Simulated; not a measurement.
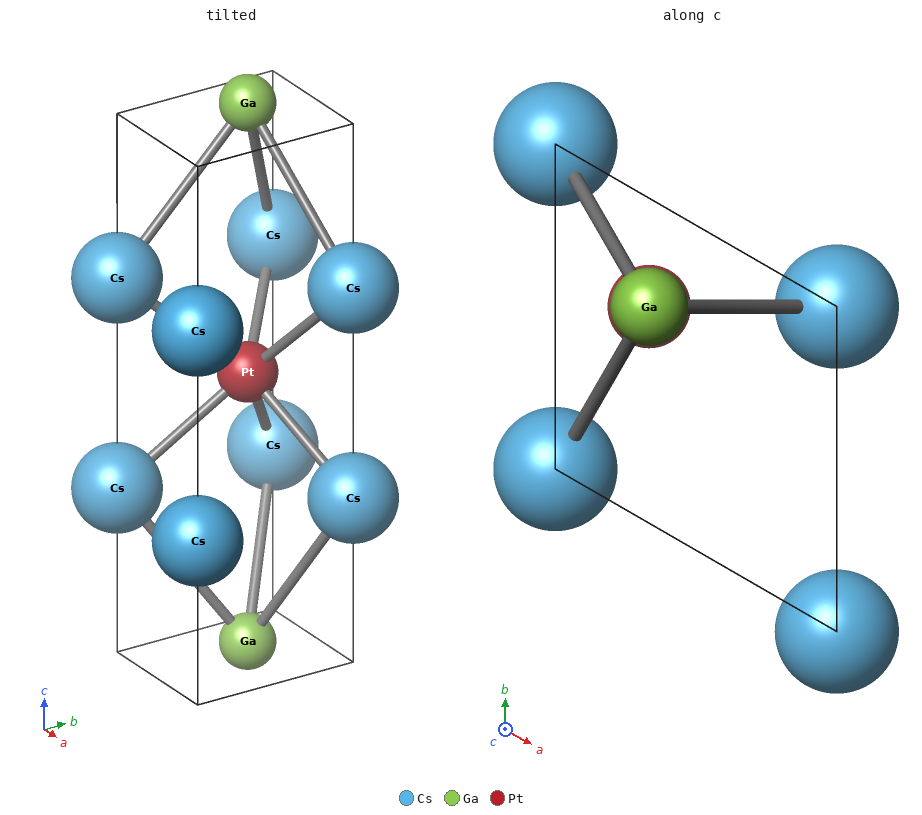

Shown here is a ball-and-stick view of the crystal, taken slightly off an axis and along the c axis. Lines trace the edges of the conventional unit cell. Cell: a = 4.47 Å, b = 4.47 Å, c = 10.32 Å, α = 90.00°, β = 90.00°, γ = 120.00°.

Provenance: a structure type filled with these elements by a generator (whether the compound takes this form wasn't checked). Earlier steps of the study may have refined or changed the cell and positions. It went into a calculation with the program.

Write a short crystallographic description.

Answer. The stoichiometry is Cs2GaPt. It is primitive hexagonal, space group P-6m2 (No. 187). Atoms per cell: 4 (2 Cs, 1 Ga, 1 Pt). The neighbours of Ga are six Cs at about 4.1 Å. About every Pt there are six Cs in a distorted trigonal prismatic arrangement at about 3.3 Å. The bonds build a three-dimensional framework.

Level of theory and settings: DFT PBE, scalar-relativistic, plane waves, PAW, E_cut = 420 eV, k-mesh 12×12×6, Gaussian smearing of 0.1 eV, no spin polarisation.

Classify it as metallic or gapped, with the value.

Answer. A metal: bands cross the Fermi level.

Give the Bader charge of each element.

Answer. Cs +0.60 e; Ga -0.17 e; Pt -1.03 e.

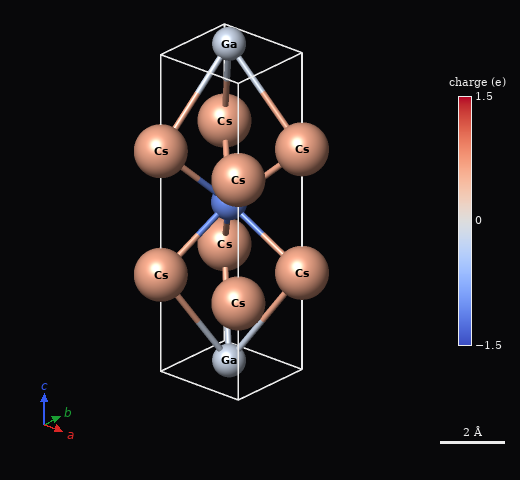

The atoms coloured by those charges. The run's cell of 4 atoms is drawn.

Is the structure in equilibrium?

Answer. Yes. All forces vanish to within 0.01 eV/Å. The pressure is 0.0 GPa, close to zero.

The PBE single point behind this (4 atoms in its input) took 2.7 min of wall time on one thread of Arm Neoverse V2, with a peak memory of 0.81 GiB. Command: `dft run input.yaml --threads 1 --pin off --max-ram 2560MiB --backend cpu --events-out ev --progress --plain --runs-dir out`. The host was shared with other jobs. The program was a development build.
